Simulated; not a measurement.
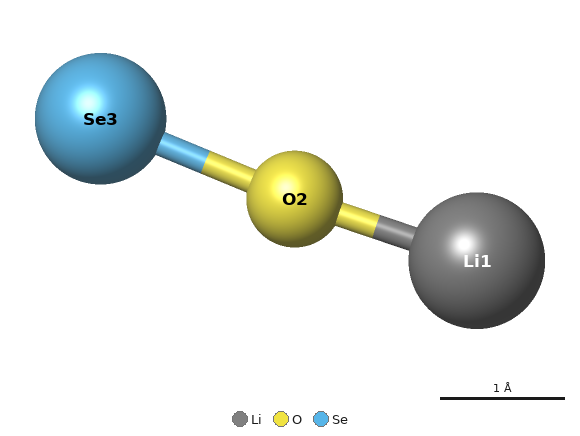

The picture comes from a calculation with the program.

Numbered structure. The species is neutral and a spin doublet. Geometry: atoms displaced at random (about 0.09 Å) from a stationary point of PBE0-D4.

> How are the neighbours of atom 2 arranged?

O2 has 2 neighbours (Li1 at 1.56, Se3 at 1.70 Å); the arrangement is linear.

Cost: the PBE-D4/def2-TZVPP run behind this (3 atoms in its input) took 12 s of wall time on 2 threads (processor not recorded). The program was a development build.
